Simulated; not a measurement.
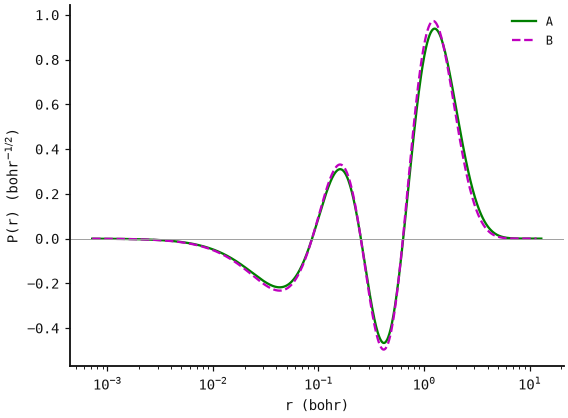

The neutral ytterbium atom was computed in two configurations: [Xe] 4f12 5d2 6s2 (open shells shared over both j by 2j + 1); [Xe] 4f14 6s2. The calculation used the in-house radial solver at this level: Dirac Kohn-Sham, PBE, spin-unpolarised, spherical densities, finite nucleus.

The plot shows P(r) = r R(r) of the 5p3/2 orbital in both runs (large components where relativistic).

### Which curve belongs to which run?

A is [Xe] 4f14 6s2 (⟨r⟩ = 1.49 bohr, eigenvalue −25.7 eV); B is [Xe] 4f12 5d2 6s2 (open shells shared over both j by 2j + 1) (⟨r⟩ = 1.42 bohr, eigenvalue −32.2 eV). The orbital is smaller where the other electrons screen the nucleus less.

Of two timed runs behind this, the shorter took 0.24 s of wall time and the longer 0.33 s, on one thread (processor not recorded).
